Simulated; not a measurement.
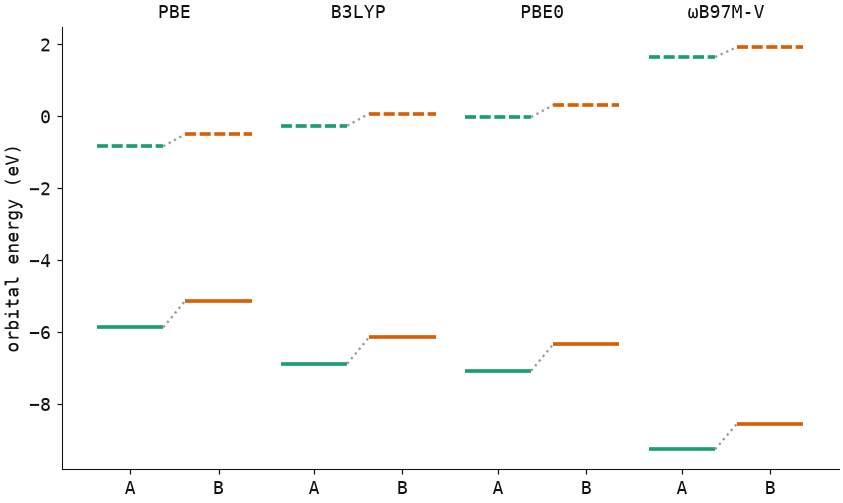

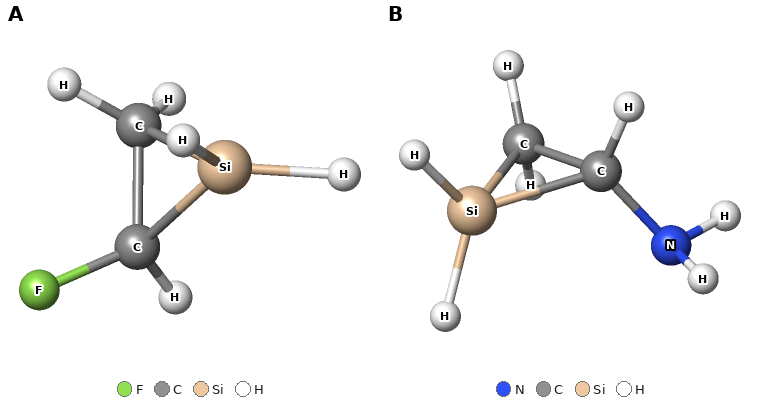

One change: A, C₂H₅FSi (SMILES F[C@H]1C[SiH2]1), becomes B, C₂H₇NSi (SMILES N[C@H]1C[SiH2]1). F on C is replaced by NH₂. HOMO (solid) and LUMO (dashed) computed in def2-TZVPP at PBE0-D4/def2-TZVP geometries, both minima by their frequencies, gas phase. Empty levels above zero depend strongly on the basis.

**What does the change do to HOMO and LUMO?**

PBE: the HOMO rises by 0.75 eV, the LUMO rises by 0.33 eV, and the separation goes from 5.04 to 4.63 eV. B3LYP: the HOMO rises by 0.74 eV, the LUMO rises by 0.33 eV, and the separation goes from 6.62 to 6.21 eV. PBE0: the HOMO rises by 0.74 eV, the LUMO rises by 0.33 eV, and the separation goes from 7.06 to 6.65 eV. ωB97M-V: the HOMO rises by 0.72 eV, the LUMO rises by 0.28 eV, and the separation goes from 10.91 to 10.47 eV.

**Do the functionals agree on the effect?**

They agree on the direction for both levels; the HOMO shift lies between 0.72 and 0.75 eV and the LUMO shift between 0.28 and 0.33 eV, while the separations themselves differ by up to 5.9 eV between functionals.
